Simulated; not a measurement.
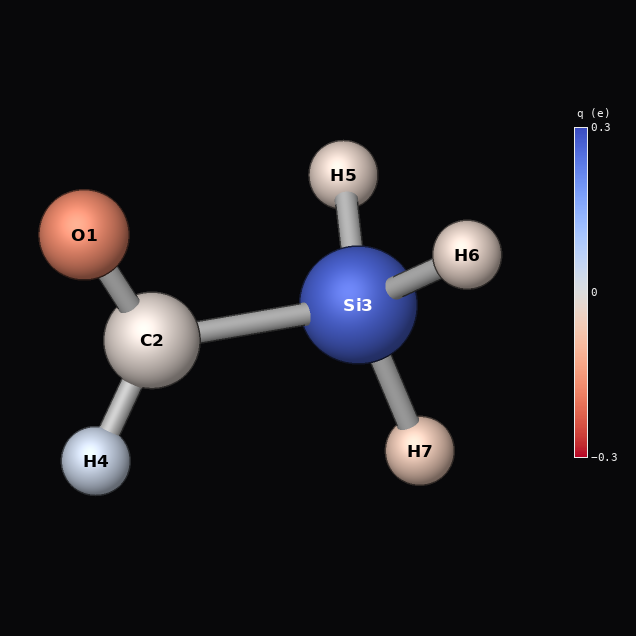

Atoms are coloured by their Mulliken charges. Computed geometry: PBE-D4/def2-SVP optimisation. No frequency run is at hand to confirm it as a minimum. Method: RKS PBE-D4/def2-SVP.

Give the Mulliken charges atom by atom.

```tsv
atom	value (e)
O1	−0.17
C2	−0.02
Si3	0.27
H4	0.03
H5	−0.03
H6	−0.03
H7	−0.05
```

Mulliken values depend strongly on the basis set and can even reverse the polarity of a bond.

Cost: the run behind this (7 atoms in its input) needed 5 s of wall time on 2 threads of AMD EPYC 7B13. The host was shared, and the program was a development build.
